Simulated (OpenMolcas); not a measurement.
**One shape, several levels: doublet BH3F**

We compute a comparison of 3 runs (UM06-2X/STO-3G, UPBE/STO-3G, ROCCSD(T)/STO-3G) of doublet BH3F. 

Program for the calculation: OpenMolcas 26.06.

**1. The molecule**

The species is BH3F (5 atoms), meant as a doublet with charge 0. SMILES of the parent species: `[BH3-]F`. The shape is that of a GFN2-xTB optimisation. That shape belongs to the parent species and isn't relaxed for this state.

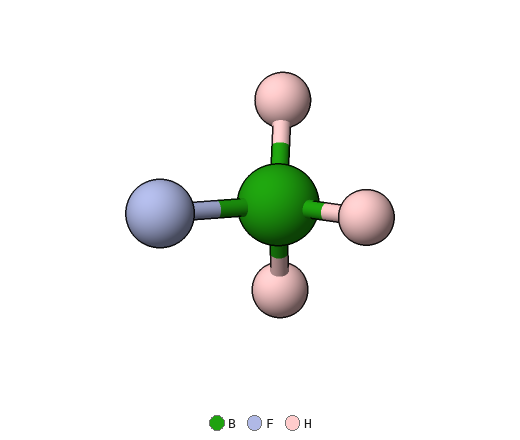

Viewed from a chosen angle; boron green, fluorine light blue, hydrogen pink.

**2. A single-point energy at UM06-2X/STO-3G (run 1)**

mol.xyz

```xyz
5

B     -0.035750     0.029280    -0.033890
F      0.855550    -0.717910     0.826970
H     -1.067340     0.264210     0.588100
H     -0.274560    -0.651290    -1.027540
H      0.522090     1.075700    -0.353640
```

test.inp

```
* BFH3 Kohn-Sham DFT
&GATEWAY
BasLib=$CurrDir
Coord=mol.xyz
Basis=STO-3G
Group=NoSym
&SEWARD
GridInput
Grid=UltraFine
End of Grid
&SCF
UHF
Spin=2
KSDFT=M062X
Thresholds=1e-10 1e-07 1e-07 1e-05
PrOrbitals=1 1
```

The basis set STO-3G is read from a file made from the Basis Set Exchange's data (not shown).

Launch:

```console
export MOLCAS_MEM=1860
pymolcas test.inp > test.log
```

Output:

```text
--- Start Module: gateway ---
[...]
--- Stop Module: gateway /rc=_RC_ALL_IS_WELL_ ---
--- Start Module: seward ---
[...]
      Basis functions           13
--- Stop Module: seward /rc=_RC_ALL_IS_WELL_ ---
--- Start Module: scf ---
[...]
       Convergence after  23 Iterations
[...]
::    Total KS-DFT energy                            -124.6442840721
[...]
      Total spin, S                                     0.5023205952
[...]
      Total electronic charge=   17.000000
      Total            charge=   -0.000000
[...]
      Dipole Moment (debye):
      Origin of the operator (angstrom)=    0.4552   -0.3821    0.4402
                   X=  1.0804E+00               Y= -1.6471E-01               Z=  5.8539E-01           Total=  1.2398E+00
      Quadrupole Moment (debye*angstrom):
[...]
--- Stop Module: scf /rc=_RC_ALL_IS_WELL_ ---
[...]
```

Run time: 13 s. Hardware: 1 thread of Arm Neoverse V1, shared host; peak memory 0.37 GiB.

**3. A single-point energy at UPBE/STO-3G (run 2)**

mol.xyz is that of step 2.

test.inp

```
>>> EXPORT MOLCAS_PRINT=2

&GATEWAY
  BasLib
  $CurrDir
  Coord
  mol.xyz
  Basis
  STO-3G
  Group
  NoSym

&SEWARD
  GridInput
  Grid=UltraFine
  End of Grid

&SCF
  UHF
  Spin
  2
  KSDFT
  PBE
  Thresholds
  1e-10 1e-07 1e-07 1e-05
  PrOrbitals
  1 1
```

The basis set STO-3G is read from a file made from the Basis Set Exchange's data (not shown).

Launch:

```console
export MOLCAS_MEM=1860
pymolcas test.inp > test.log
```

Output:

```text
--- Start Module: gateway ---
[...]
--- Stop Module: gateway /rc=_RC_ALL_IS_WELL_ ---
--- Start Module: seward ---
[...]
      Basis functions           13
--- Stop Module: seward /rc=_RC_ALL_IS_WELL_ ---
--- Start Module: scf ---
[...]
       Convergence after  26 Iterations
[...]
::    Total KS-DFT energy                            -124.5174557082
[...]
      Total spin, S                                     0.5008263042
[...]
      Total electronic charge=   17.000000
      Total            charge=   -0.000000
[...]
      Dipole Moment (debye):
      Origin of the operator (angstrom)=    0.4552   -0.3821    0.4402
                   X= -9.6370E-01               Y= -9.5379E-02               Z=  1.4541E+00           Total=  1.7471E+00
      Quadrupole Moment (debye*angstrom):
[...]
--- Stop Module: scf /rc=_RC_ALL_IS_WELL_ ---
[...]
```

Run time: 9.3 s. Hardware: 1 thread of Arm Neoverse V1, shared host; peak memory 0.37 GiB.

**4. A single-point energy at ROCCSD(T)/STO-3G (run 3)**

mol.xyz is that of step 3.

test.input

```
* BFH3 CCSD(T)

&GATEWAY
 BasLib=$CurrDir
 Coord=mol.xyz
 Basis=STO-3G
 Group=NoSym

&SEWARD

&SCF
 UHF
 Spin=2
 Thresholds=1e-10 1e-07 1e-07 1e-05
 PrOrbitals=1 1

&RASSCF
 FileOrb=$Project.UnaOrb
 Spin=2
 Nactel=1 0 0
 Inactive=8
 Ras2=1
 OutOrbitals=Canonical
 OrbListing=Nothing

&MOTRA
 JobIph
 Frozen=2

&CCSDT
 CCT
 Triples=3
 Iterations=80
 Accuracy=1e-08
 Extrapolation=5 4
```

The basis set STO-3G is read from a file made from the Basis Set Exchange's data (not shown).

Launch:

```console
export MOLCAS_MEM=1860
pymolcas test.input > test.log
```

Output:

```text
--- Start Module: gateway ---
[...]
--- Stop Module: gateway /rc=_RC_ALL_IS_WELL_ ---
[...]
      Basis functions           13
[...]
       Convergence after  83 Iterations
[...]
::    Total SCF energy                               -124.0686205651
[...]
      Total spin, S                                     0.5030669967
[...]
      Number of active orbitals                  1
[...]
      Spin quantum number                      0.5
[...]
      Active orbitals                            1
[...]
      Number of CSFs                             1
[...]
      Number of root(s) required                 1
[...]
      Convergence after 12 iterations
[...]
      printout of CI-coefficients larger than  0.05 for root  1
      energy=    -124.066976
      conf/sym  1     Coeff  Weight
             1  u   1.00000 1.00000
      Natural orbitals and occupation numbers for root  1
      sym 1:   1.000000
      ************************************************************************************************************************
      *                                                    Final results                                                     *
[...]
::    RASSCF root number  1 Total energy:   -124.06697585
[...]
      Total electronic charge=   17.000000
      Total            charge=   -0.000000
[...]
      Dipole Moment (debye):
      Origin of the operator (angstrom)=    0.4552   -0.3821    0.4402
                   X=  1.8529E+00               Y= -1.2564E+00               Z=  1.5561E+00           Total=  2.7264E+00
      Quadrupole Moment (debye*angstrom):
[...]
--- Start Module: motra ---
[...]
      *** WARNING: Default frozen orbitals is overwritten by user input.
      *** Default values:   2
[...]
--- Stop Module: motra /rc=_RC_ALL_IS_WELL_ ---
--- Start Module: ccsdt ---
[...]
      Convergence after                    24  Iterations
      Total energy (diff) :    -124.14936350       0.00000001
[...]
 METHOD                       : CCSD+T(CCSD)+<T3(1)WT1>+<T3(1)UT2> = CCSD(T)
[...]
       CCSD     =      -124.1493634960257
[...]
--- Stop Module: ccsdt /rc=_RC_ALL_IS_WELL_ ---
[...]
```

Run time: 4.2 s. Hardware: 1 thread of Arm Neoverse V1, shared host; peak memory 0.37 GiB.

**5. The series**

```csv
run,level,integration grid,frozen core orbitals,energy (Eh),dipole moment (D),HOMO energy (eV),LUMO energy (eV),wall time
1,UM06-2X/STO-3G,UltraFine,–,-124.644284,1.24,-7.99,-2.82,13 s
2,UPBE/STO-3G,UltraFine,–,-124.517456,1.75,-4.84,-4.57,9.3 s
3,ROCCSD(T)/STO-3G,–,2,-124.153911,–,–,–,4.2 s
```

**6. Summary of results**

| quantity | value |
| --- | --- |
| run 3: total energy | -124.15391 Eh |
| run 3: (T) correction | -4.55 mEh |

**Reading.** Totals of different functionals can't be ranked against each other. In runs 1, 2, 3 the basis is minimal, so the values are rough. All runs together took 26 s, the longest 13 s.
